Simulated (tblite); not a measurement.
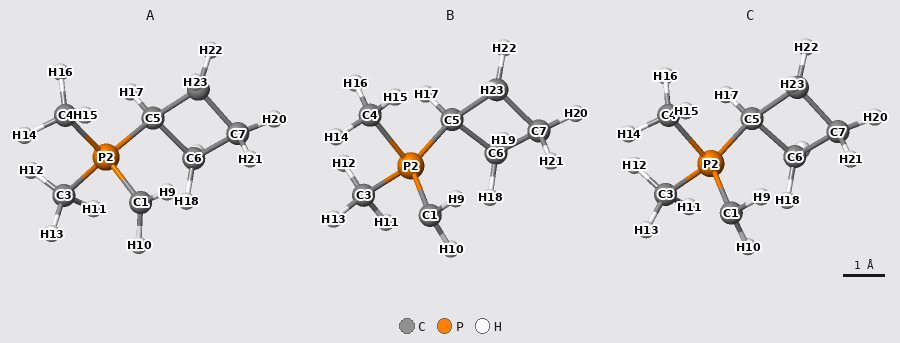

3 geometries from one relaxation of C7H15P, in shuffled order. A ball-and-stick model, seen from a free direction.

The calculation used tblite, GFN2-xTB geometry optimisation, gas phase. 

Order the frames from highest to lowest energy.

A, C, B. They are steps 0, 20, 112, at +1.174 eV, +0.070 eV relative to the last. After 112 geometry steps the energy has fallen by 1.174 eV. An H atom moves most after the best rigid fit: 0.60 Å. By element the largest moves are H 0.60 Å, C 0.55 Å, P 0.26 Å. Near-neighbour distances that change, for instance: C–P 1.807 → 1.896 Å, C–P 1.616 → 1.700 Å, C–H 1.141 → 1.089 Å, C–C 1.484 → 1.534 Å. Bond angles that change, for instance: C–P–C 108.3° → 131.6°, C–P–C 113.4° → 100.7°, P–C–H 122.4° → 111.3°. Among other motions, torsion angles change about C–P by about 30°.

The GFN2-xTB geometry optimisation behind this (23 atoms in its input) took 0.71 s of wall time on one thread of Intel Xeon 6975P-C, with a peak memory of 0.18 GiB. The host was shared, so the time is rough.
